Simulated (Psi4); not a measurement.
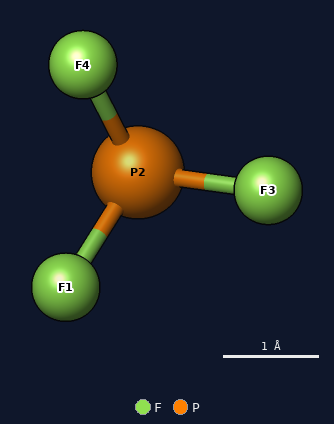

Fig. 1: The structure as given in the input (ball-and-stick view, seen on its broad side; atoms are numbered from 1 in the order of the input).

## PF3: single-point calculation

The run: single-point calculation of PF3, SMILES FP(F)F. Method and program: PBE/6-311+G**, RKS (Psi4 1.11).

The geometry comes from this level: PBE0-D4/def2-TZVP.

Log
```
Psi4 1.11 release

   => Loading Basis Set <=

    Name: 6-311+G**
    Role: ORBITAL
    Keyword: BASIS

         ---------------------------------------------------------
                                   SCF
                              RKS Reference
                        1 Threads,   1525 MiB Core
         ---------------------------------------------------------

  ==> Geometry <==

    Molecular point group: c1
    Full point group: C1

    Geometry (in Angstrom), charge = 0, multiplicity = 1:

       Center              X                  Y                   Z               Mass
    ------------   -----------------  -----------------  -----------------  -----------------
         F            0.874899157753    -0.706048605211     0.821117161124    18.998403162730
         P           -0.257000842247     0.271751394789     0.338917161124    30.973761998420
         F           -1.021400842247    -0.739348605211    -0.590282838876    18.998403162730
         F            0.565499157753     1.002351394789    -0.783382838876    18.998403162730

  Running in c1 symmetry.

  Rotational constants: A =      0.25828  B =      0.25827  C =      0.15876 [cm^-1]
  Rotational constants: A =   7743.11269  B =   7742.64727  C =   4759.56530 [MHz]
  Nuclear repulsion =  190.762092500676346

  Charge       = 0
  Multiplicity = 1
  Electrons    = 42
  Nalpha       = 21
  Nbeta        = 21

  ==> Algorithm <==

  SCF Algorithm Type is DF.
  DIIS enabled.
  MOM disabled.
  Fractional occupation disabled.
  Guess Type is SAD.
  Energy threshold   = 1.00e-06
  Density threshold  = 1.00e-06
  Integral threshold = 1.00e-12

  ==> Primary Basis <==

  Basis Set: 6-311+G**
    Blend: 6-311+G**
    Number of shells: 44
    Number of basis functions: 96
    Number of Cartesian functions: 100
    Spherical Harmonics?: true
    Max angular momentum: 2

  ==> DFT Potential <==

   => LibXC <=

    Version 7.1.2

   => Composite Functional: PBE <=

    PBE GGA Exchange-Correlation Functional

    Deriv               =              1
    GGA                 =           TRUE
    Meta                =          FALSE

    Exchange Hybrid     =          FALSE
    MP2 Hybrid          =          FALSE

   => Exchange Functionals <=

    1.0000     XC_GGA_X_PBE

   => Correlation Functionals <=

    1.0000     XC_GGA_C_PBE

   => LibXC Density Thresholds  <==

    XC_GGA_C_PBE:  1.00E-12
    XC_GGA_X_PBE:  1.00E-15

   => Molecular Quadrature <=

    Radial Scheme          =       TREUTLER
    Pruning Scheme         =           NONE
    Nuclear Scheme         =       TREUTLER

    Blocking Scheme        =         OCTREE
    BS radius alpha        =              1
    Pruning alpha          =              1
    Radial Points          =             75
    Spherical Points       =            302
    Total Points           =          88462
    Total Blocks           =            705
    Max Points             =            256
    Max Functions          =             95
    Weights Tolerance      =       1.00E-15

   => Loading Basis Set <=

    Name: (6-311+G** AUX)
    Role: JKFIT
    Keyword: DF_BASIS_SCF

  ==> Integral Setup <==

  DFHelper Memory: AOs need 0.034 GiB; user supplied 0.935 GiB.
  SCF_SUBTYPE=INCORE selected. In-core MEM_DF algorithm will be used.
  Using in-core AOs.

  ==> MemDFJK: Density-Fitted J/K Matrices <==

    J tasked:                   Yes
    K tasked:                    No
    wK tasked:                   No
    Memory [MiB]:               957
    Algorithm:                 Core
    Schwarz Cutoff:           1E-12
    Mask sparsity (%):       2.3872
    Fitting Condition:        1E-10

   => Auxiliary Basis Set <=

  Basis Set: (6-311+G** AUX)
    Blend: HEAVY-AUG-CC-PVTZ-JKFIT
    Number of shells: 132
    Number of basis functions: 458
    Number of Cartesian functions: 573
    Spherical Harmonics?: true
    Max angular momentum: 4

  Cached 100.0% of DFT collocation blocks in 0.182 [GiB].

  Minimum eigenvalue in the overlap matrix is 2.2646132342E-03.
  Reciprocal condition number of the overlap matrix is 3.5827565046E-04.
    Using symmetric orthogonalization.

  ==> Pre-Iterations <==

  SCF Guess: Superposition of Atomic Densities via on-the-fly atomic UHF (no occupation information).

   -------------------------
    Irrep   Nso     Nmo
   -------------------------
     A         96      96
   -------------------------
    Total      96      96
   -------------------------

  ==> Iterations <==

                           Total Energy        Delta E     RMS |[F,P]|

   @DF-RKS iter SAD:  -640.46808496034271   -6.40468e+02   0.00000e+00
   @DF-RKS iter   1:  -640.51575379691292   -4.76688e-02   7.20147e-03 DIIS/EDIIS
   @DF-RKS iter   2:  -640.17339436675377    3.42359e-01   1.29958e-02 DIIS/EDIIS
   @DF-RKS iter   3:  -640.62988084826065   -4.56486e-01   1.33807e-03 DIIS/EDIIS
   @DF-RKS iter   4:  -640.63403092434464   -4.15008e-03   1.44153e-04 DIIS/EDIIS
   @DF-RKS iter   5:  -640.63409656829629   -6.56440e-05   3.84099e-05 DIIS
   @DF-RKS iter   6:  -640.63410133138836   -4.76309e-06   5.76857e-06 DIIS
   @DF-RKS iter   7:  -640.63410141313000   -8.17416e-08   2.21973e-06 DIIS
   @DF-RKS iter   8:  -640.63410142666498   -1.35350e-08   4.97982e-07 DIIS
  Energy and wave function converged.

  ==> Post-Iterations <==

   Electrons on quadrature grid:
      Ntotal   =   41.9999959314 ; deviation = -4.069e-06

    Orbital Energies [Eh]
    ---------------------

    Doubly Occupied:

       1A    -76.451813     2A    -24.300312     3A    -24.300308
       4A    -24.300289     5A     -6.454002     6A     -4.672319
       7A     -4.672319     8A     -4.663763     9A     -1.198083
      10A     -1.144666    11A     -1.144645    12A     -0.624374
      13A     -0.517533    14A     -0.517526    15A     -0.481700
      16A     -0.441447    17A     -0.441437    18A     -0.402556
      19A     -0.402544    20A     -0.388470    21A     -0.295572

    Virtual:

      22A     -0.054066    23A     -0.054063    24A      0.006779
      25A      0.015740    26A      0.045979    27A      0.045980
      28A      0.091382    29A      0.184402    30A      0.185428
      31A      0.185433    32A      0.193606    33A      0.193609
      34A      0.218735    35A      0.252530    36A      0.252534
      37A      0.267672    38A      0.287095    39A      0.299604
      40A      0.299797    41A      0.299800    42A      0.404598
      43A      0.404611    44A      0.565898    45A      0.565902
      46A      0.584755    47A      0.754177    48A      0.847472
      49A      0.847521    50A      1.188837    51A      1.188845
      52A      1.214193    53A      1.247239    54A      1.247252
      55A      1.275936    56A      1.314544    57A      1.316253
      58A      1.316267    59A      1.535928    60A      1.535936
      61A      1.547945    62A      1.825500    63A      1.825508
      64A      1.832057    65A      3.576018    66A      3.609573
      67A      3.609596    68A      3.613173    69A      3.614219
      70A      3.618400    71A      3.618417    72A      3.633963
      73A      3.634000    74A      3.724267    75A      3.724296
      76A      3.749969    77A      3.874878    78A      4.107739
      79A      4.107802    80A      6.027750    81A      6.030565
      82A      6.030588    83A      6.095527    84A      6.124398
      85A      6.124449    86A      6.167877    87A      6.241142
      88A      6.241195    89A      6.959830    90A     13.599886
      91A     13.599910    92A     13.659718    93A     66.261170
      94A     66.261194    95A     66.270684    96A    162.407656

    Final Occupation by Irrep:
              A
    DOCC [    21 ]
    NA   [    21 ]
    NB   [    21 ]

  @DF-RKS Final Energy:  -640.63410142666498

   => Energetics <=

    Nuclear Repulsion Energy =            190.7620925006763457
    One-Electron Energy =               -1268.5745506732184822
    Two-Electron Energy =                 491.4715746106636516
    DFT Exchange-Correlation Energy =     -54.2932178647865200
    Empirical Dispersion Energy =           0.0000000000000000
    VV10 Nonlocal Energy =                  0.0000000000000000
    Total Energy =                       -640.6341014266649836

Computation Completed

Properties will be evaluated at   0.000000,   0.000000,   0.000000 [a0]

Properties computed using the SCF density matrix

 Multipole Moments:

 ------------------------------------------------------------------------------------
     Multipole            Electronic (a.u.)      Nuclear  (a.u.)        Total (a.u.)
 ------------------------------------------------------------------------------------

 L = 1.  Multiply by 2.5417464519 to convert [e a0] to [Debye]
 Dipole X            :         -0.0780085           -0.1588038           -0.2368123
 Dipole Y            :          0.0826531            0.1679184            0.2505715
 Dipole Z            :          0.1030766            0.2094209            0.3124975
 Magnitude           :                                                    0.4653180

 ------------------------------------------------------------------------------------

	total time  =          2 seconds =       0.03 minutes

    Psi4 run time: 0:00:02.01
```

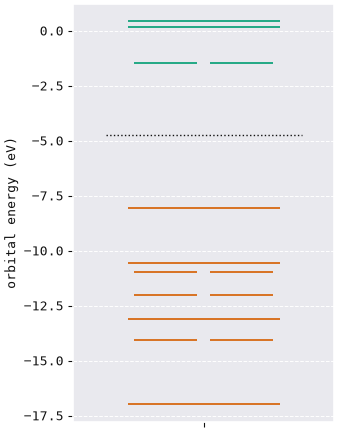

Fig. 2: Orbital energies near the frontier; the dotted line parts filled from empty levels, and levels within 0.02 eV of each other stand side by side. Highest filled −8.04 eV, lowest empty −1.47 eV, 6.57 eV apart.

The run was set up as follows.

Input file (job.inp)
```
memory 1600 MB

molecule mol {
  0 1
  F      0.834400    -0.663200     0.874500
  P     -0.297500     0.314600     0.392300
  F     -1.061900    -0.696500    -0.536900
  F      0.525000     1.045200    -0.730000
  symmetry c1
}

set {
  basis 6-311+G**
  scf_type df
  scf_initial_accelerator ediis
}

result = energy("pbe")
```

Run as:
```bash
psi4 -i job.inp -o job.out -n 1
```

Key numbers

- outcome: converged
- total energy: −640.634101 hartree
- basis functions: 96
- HOMO: −8.04 eV
- LUMO: −1.47 eV
- dipole moment: 1.18 D
- hardware: 1 thread of AMD EPYC (Zen 5), 16 GiB of memory available, shared host
- wall time: 2.7 s
- peak memory: 0.42 GiB
